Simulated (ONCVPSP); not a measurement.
# An ONCV potential for fluorine, from input to tests

Aim: build the potential from the settings below, then test how well it stands in for the atom: other configurations, scattering, ghost states and the plane-wave cutoff that it needs.

Program: ONCVPSP 4.0.1. Reference atom: PBE, scalar-relativistic, spherical and spin-unpolarised. All values are calculated.

## 1. Settings

Typed settings, in words:

| Item | Value |
| --- | --- |
| element | fluorine (F, Z = 9) |
| type | optimised norm-conserving Vanderbilt (ONCV) |
| frozen core | none |
| valence charge | 9 |
| reference configuration | 1s2 2s2 2p5 |
| partial waves | 1s+2s: rc 0.40 bohr, ncon 5, nbas 10, qcut 34.5 1/bohr, 2 projectors; 2p: rc 1.25 bohr, ncon 5, nbas 9, qcut 12.2 1/bohr, 3 projectors, debl 1 Ha; d scattering state at 0.37 Ha: rc 1.30 bohr, ncon 3, nbas 6, qcut 7 1/bohr, 3 projectors, debl 2.7 Ha |
| local potential | polynomial inside 0.30 bohr (lpopt 5, dvloc0 0 Ha) |
| core correction | not asked for |

The nodes and maxima of the atom's own shells, from an earlier all-electron run, set the scale for the radii.

All-electron outer shells of the reference configuration (PBE, scalar-relativistic, ld1.x):

```tsv
shell	level (eV)	outermost node (bohr)	outermost maximum (bohr)
1s	-663.37	–	0.11
2s	-29.90	0.24	0.76
2p	-11.11	–	0.71
```

## 2. The generation run

File F.dat:

```
# ATOM AND REFERENCE CONFIGURATION
# atsym  z   nc   nv     iexc    psfile
  F 9.00    0    3        4      upf
#
#   n    l    f
    1    0    2.00
    2    0    2.00
    2    1    5.00
#
# PSEUDOPOTENTIAL AND OPTIMIZATION
# lmax
    2
#
#   l,   rc,      ep,       ncon, nbas, qcut
    0    0.40    0.00    5   10   34.50
    1    1.25    0.00    5    9   12.20
    2    1.30    0.37    3    6    7.00
#
# LOCAL POTENTIAL
# lloc, lpopt,  rc(5),   dvloc0
    4    5    0.30    0.00
#
# VANDERBILT-KLEINMAN-BYLANDER PROJECTORs
# l, nproj, debl
    0    2    3.20
    1    3    1.00
    2    3    2.70
#
# MODEL CORE CHARGE
# icmod, fcfact, rcfact
    0    0.00    0.00
#
# LOG DERIVATIVE ANALYSIS
# epsh1, epsh2, depsh
  -12.00    5.00    0.04
#
# OUTPUT GRID
# rlmax, drl
    6.00    0.01
#
# TEST CONFIGURATIONS
# ncnf
    4
# nvcnf
#   n    l    f
    3
    1    0    2.00
    2    0    2.00
    2    1    4.00
#
    3
    1    0    2.00
    2    0    2.00
    2    1    3.00
#
    3
    1    0    2.00
    2    0    2.00
    2    1    2.00
#
    3
    1    0    2.00
    2    0    1.00
    2    1    6.00
#
```

On the command line:

```bash
oncvpsp.x < F.dat > F.out
```

Output in F.out (without the consistency checks and plot data):

```text
ONCVPSP  (Optimized Norm-Conservinng Vanderbilt PSeudopotential)
scalar-relativistic version 4.0.1

#   n    l    f        energy (Ha)
    1    0    2.00    -2.4378532E+01
    2    0    2.00    -1.0987895E+00
    2    1    5.00    -4.0834358E-01

Reference configufation results
  iterations    20
  all-electron total energy (Ha)   -9.97443626D+01

Begin loop to  construct optimized pseudo wave functions
and semi-local pseudopoentials for all angular momenta

Calculating optimized projector #   1

 for l=   0

    Fraction of norm inside rc  0.963349
    Optimizing pswf for qcut=  34.53 a_B^-1,  ecut= 596.12 Ha
    Residual kinetic energy error=  8.01D-06 Ha

    Energy error per electron        Cutoff
         Ha          eV             Ha
         0.01000     0.27211      400.86
         0.00100     0.02721      475.52
         0.00010     0.00272      532.32
         0.00001     0.00027      589.21

Calculating optimized projector #   2

 for l=   0

    Fraction of norm inside rc  0.044176
    Optimizing pswf for qcut=  34.53 a_B^-1,  ecut= 596.12 Ha
    Residual kinetic energy error=  3.98D-06 Ha

    Energy error per electron        Cutoff
         Ha          eV             Ha
         0.01000     0.27211      325.29
         0.00100     0.02721      425.61
         0.00010     0.00272      505.12
         0.00001     0.00027      568.92

   Wellstate for l =  1  n =  3
     eigenvalue =   0.5917
     asymptotic potential =   1.0917
     half-point radius =  3.6528

   Wellstate for l =  1  n =  4
     eigenvalue =   1.5917
     asymptotic potential =   2.0917
     half-point radius =  3.8926

Calculating optimized projector #   1

 for l=   1

    Fraction of norm inside rc  0.678104
    Optimizing pswf for qcut=  12.19 a_B^-1,  ecut=  74.24 Ha
    Residual kinetic energy error=  7.82D-07 Ha

    Energy error per electron        Cutoff
         Ha          eV             Ha
         0.01000     0.27211       38.87
         0.00100     0.02721       50.48
         0.00010     0.00272       59.63
         0.00001     0.00027       66.52

Calculating optimized projector #   2

 for l=   1

    Fraction of norm inside rc  0.108660
    Optimizing pswf for qcut=  12.19 a_B^-1,  ecut=  74.24 Ha
    Residual kinetic energy error=  5.54D-07 Ha

    Energy error per electron        Cutoff
         Ha          eV             Ha
         0.01000     0.27211       33.06
         0.00100     0.02721       46.44
         0.00010     0.00272       57.18
         0.00001     0.00027       65.65

Calculating optimized projector #   3

 for l=   1

    Fraction of norm inside rc  0.070539
    Optimizing pswf for qcut=  12.19 a_B^-1,  ecut=  74.24 Ha
    Residual kinetic energy error=  1.27D-06 Ha

    Energy error per electron        Cutoff
         Ha          eV             Ha
         0.01000     0.27211       34.25
         0.00100     0.02721       48.07
         0.00010     0.00272       59.17
         0.00001     0.00027       67.50

   Wellstate for l =  2  n =  3
     eigenvalue =   0.3700
     asymptotic potential =   0.8700
     half-point radius =  6.5366

   Wellstate for l =  2  n =  4
     eigenvalue =   3.0700
     asymptotic potential =   3.5700
     half-point radius =  2.6675

   Wellstate for l =  2  n =  5
     eigenvalue =   5.7700
     asymptotic potential =   6.2700
     half-point radius =  2.6215

Calculating optimized projector #   1

 for l=   2

    Fraction of norm inside rc  0.004315
    Optimizing pswf for qcut=   7.00 a_B^-1,  ecut=  24.49 Ha
    Residual kinetic energy error=  1.99D-06 Ha

    Energy error per electron        Cutoff
         Ha          eV             Ha
         0.01000     0.27211        1.27
         0.00100     0.02721        5.08
         0.00010     0.00272       12.44
         0.00001     0.00027       19.66

Calculating optimized projector #   2

 for l=   2

    Fraction of norm inside rc  0.194966
    Optimizing pswf for qcut=   7.00 a_B^-1,  ecut=  24.49 Ha
    Residual kinetic energy error=  8.27D-04 Ha

    Energy error per electron        Cutoff
         Ha          eV             Ha
         0.01000     0.27211       16.43
         0.00100     0.02721       23.93
         0.00010     0.00272       38.71
         0.00001     0.00027       80.10

Calculating optimized projector #   3

 for l=   2

    Fraction of norm inside rc  0.137319
    Optimizing pswf for qcut=   7.00 a_B^-1,  ecut=  24.49 Ha
    Residual kinetic energy error=  5.65D-03 Ha

    Energy error per electron        Cutoff
         Ha          eV             Ha
         0.01000     0.27211       22.19
         0.00100     0.02721       29.88
         0.00010     0.00272       52.56
         0.00001     0.00027      126.35

Construct Vanderbilt / Kleinmman-Bylander projectors

B matrix Hermiticity error, ll=   0
   1   2    6.0779E-03

  Orthonormal projector coefficients -5.8725E+01 -1.4891E+01

B matrix Hermiticity error, ll=   1
   1   2    5.3267E-05
   1   3   -9.7353E-05
   2   3    2.5899E-05

  Orthonormal projector coefficients  8.1569E+00 -3.5803E+00 -2.9013E+00

B matrix Hermiticity error, ll=   2
   1   2    1.1981E-05
   1   3   -2.6156E-05
   2   3    1.3510E-04

  Orthonormal projector coefficients -5.6958E+00  5.3678E+00 -2.1894E+00

Pseudoatom total energy  -98.516580

Diagnostic tests using Vanderbilt-Kleinman-Bylander pseudopotentials
  1 or more projectors used as specified by nproj input data

   l    rcore       rmatch      e in        delta e   norm test  slope test

   0   0.4015457   0.4137375 -24.3785320  -0.0000506   1.0006778   1.0005461
   0   0.4015457   0.4137375  -1.0987895   0.0001314   1.0001467   1.0001328

   1   1.2512710   1.2892623  -0.4083436  -0.0000057   1.0000511   1.0000639
   1   1.2512710   1.2892623   0.5916564  -0.0000027   1.0001241   1.0001241
   1   1.2512710   1.2892623   1.5916564   0.0000043   1.0001670   1.0001670

   2   1.3047798   1.3443958   0.3700000  -0.0000739   1.0000467   1.0000467
   2   1.3047798   1.3443958   3.0700000  -0.0000051   1.0001029   1.0001029
   2   1.3047798   1.3443958   5.7700000   0.0000013   1.0002355   1.0002355

 Testing for bound ghosts
   n   l    E NL Schr. Eq   E Basis Diag.   E Cutoff

   1   0      -24.378583      -24.378478   2781.83
   2   0       -1.098658        0.654677   2781.83

   2   1       -0.408349       -0.401320    319.01

 Testing for highly-localized positive-energy ghosts
       l    <radius>/rc     E Basis Diag.   E Cutoff

Test configuration 0

   n   l     f        eae           eps        diff
   1   0  2.0000  -24.37853201  -24.37858257   -5.06D-05
   2   0  2.0000   -1.09878951   -1.09865810    1.31D-04
   2   1  5.0000   -0.40834358   -0.40834924   -5.66D-06

    Total energies and differences
      AE_ref= -9.97443626D+01  AE_tst= -9.97443626D+01  dif=  0.00D+00
      PS_ref= -9.85165805D+01  PS_tst= -9.85165805D+01  dif= -1.42D-14
      PSP excitation error=  1.42D-14

Test configuration 1

   n   l     f        eae           eps        diff
   1   0  2.0000  -25.14104769  -25.13262443    8.42D-03
   2   0  2.0000   -1.74146106   -1.74147041   -9.35D-06
   2   1  4.0000   -1.04032161   -1.03927943    1.04D-03

    Total energies and differences
      AE_ref= -9.97443626D+01  AE_tst= -9.90317940D+01  dif=  7.13D-01
      PS_ref= -9.85165805D+01  PS_tst= -9.78043290D+01  dif=  7.12D-01
      PSP excitation error=  3.17D-04

Test configuration 2

   n   l     f        eae           eps        diff
   1   0  2.0000  -26.10145694  -26.07494299    2.65D-02
   2   0  2.0000   -2.49865894   -2.49773138    9.28D-04
   2   1  3.0000   -1.80083139   -1.79576836    5.06D-03

    Total energies and differences
      AE_ref= -9.97443626D+01  AE_tst= -9.76211871D+01  dif=  2.12D+00
      PS_ref= -9.85165805D+01  PS_tst= -9.63963588D+01  dif=  2.12D+00
      PSP excitation error=  2.95D-03

Test configuration 3

   n   l     f        eae           eps        diff
   1   0  2.0000  -27.24451375  -27.18610739    5.84D-02
   2   0  2.0000   -3.35182559   -3.34732789    4.50D-03
   2   1  2.0000   -2.67390524   -2.65910864    1.48D-02

    Total energies and differences
      AE_ref= -9.97443626D+01  AE_tst= -9.53928083D+01  dif=  4.35D+00
      PS_ref= -9.85165805D+01  PS_tst= -9.41772119D+01  dif=  4.34D+00
      PSP excitation error=  1.22D-02

Test configuration 4

   n   l     f        eae           eps        diff
   1   0  2.0000  -24.40167746  -24.42276730   -2.11D-02
   2   0  1.0000   -1.11640207   -1.11650427   -1.02D-04
   2   1  6.0000   -0.42409330   -0.42457149   -4.78D-04

    Total energies and differences
      AE_ref= -9.97443626D+01  AE_tst= -9.90529817D+01  dif=  6.91D-01
      PS_ref= -9.85165805D+01  PS_tst= -9.78254496D+01  dif=  6.91D-01
      PSP excitation error=  2.50D-04
```

It took 4.2 s on 1 thread of AMD EPYC 9R45, shared host.

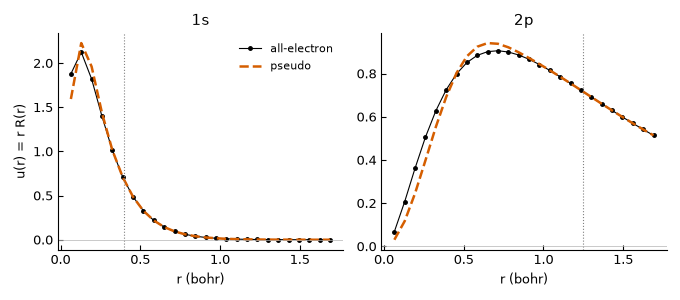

All-electron and pseudo partial waves (1s, 2p), with the matching radii dotted. The curves join 26 sampled radii.

## 3. Transferability, from the output's test configurations

The tests as a table, with energies relative to 1s2 2s2 2p5.

```tsv
valence configuration	charge	ΔE all-electron (eV)	error AE − PS (meV)
1s2 2s2 2p4	+1	19.390	+8.6
1s2 2s2 2p3	+2	57.774	+80
1s2 2s2 2p2	+3	118.412	+332
1s2 2s1 2p6	0	18.813	+6.8
```

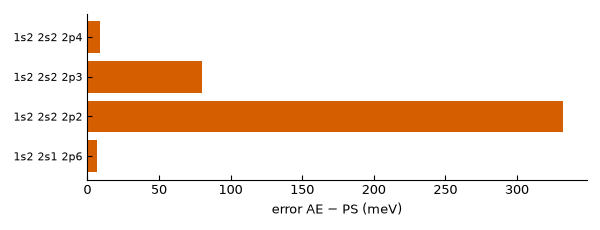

Error of the potential in each test configuration.

## 4. Scattering by logarithmic derivatives

Taken from the files of the generation run. The phase is arctan(r·R′/R) of the radial function R, unwrapped, with energies in Ha. A pole is an energy at which the radial function vanishes at the test radius. The pseudo phase is shifted by a multiple of π to meet the all-electron one at the reference energy. Levels narrower than the energy grid can be missing from the poles. The last column is the largest difference on the grid between −0.5 and +0.5 Ha.

| channel | radius (bohr) | reference (Ha) | poles AE | poles PS | window around the reference with phases within 0.05 rad (Ha) | largest difference near zero (rad) |
| --- | --- | --- | --- | --- | --- | --- |
| s | 0.41 | -1.10 | none | none | the whole range | 0.000 |
| p | 1.27 | -0.41 | 0.76 | 0.76 | the whole range | 0.000 |
| d | 1.32 | 0.37 | none | none | the whole range | 0.000 |

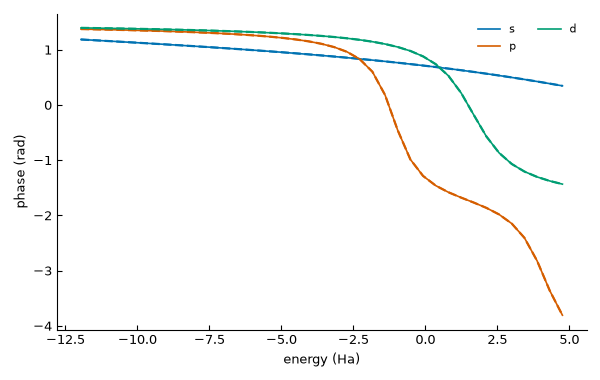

All-electron (solid) and pseudo (dashed) phases against energy.

## 5. Plane-wave cutoff and ghosts

From the same output: the cutoffs (Ha) at which the residual kinetic energy of the hardest occupied pseudo-wave falls to 1 and 0.1 mHa per electron are 476 Ha and 532 Ha.

The program's own ghost test: no bound ghost flagged; no localised positive-energy state flagged.

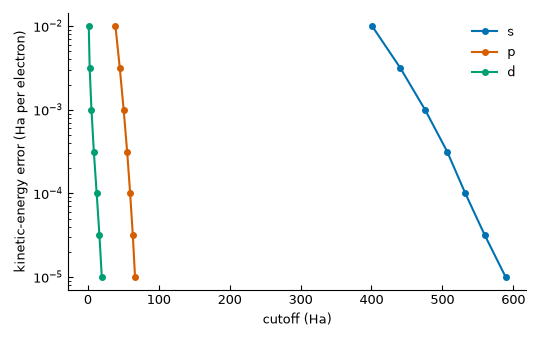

Convergence profile of the first projector's wave in each channel.

## 6. Outcome

| quantity | value |
| --- | --- |
| cutoffs for 1 and 0.1 mHa per electron, occupied waves | 476 Ha and 532 Ha |
| bound ghosts | none found |
| GHOST(+) flags | none at low energy |
| largest test error (AE − PS) | +332 meV, for 1s2 2s2 2p2 |
| largest phase difference near zero energy, channels read | 0.000 rad |

The worst unpolarised test, 1s2 2s2 2p2, is off by 332 meV on 118.4 eV; by total energies transferability rates as fair for so large an energy. That test lies far up in energy; among those under 40 eV, nearer to bonding, the largest error is 8.6 meV. The potential is very hard: the looser tolerance needs 476 Ha. The program's ghost test flags no bound state. Near zero energy the phases of the channels with partial waves agree within 0.001 rad. These are tests on the free atom; a crystal test is still owed.
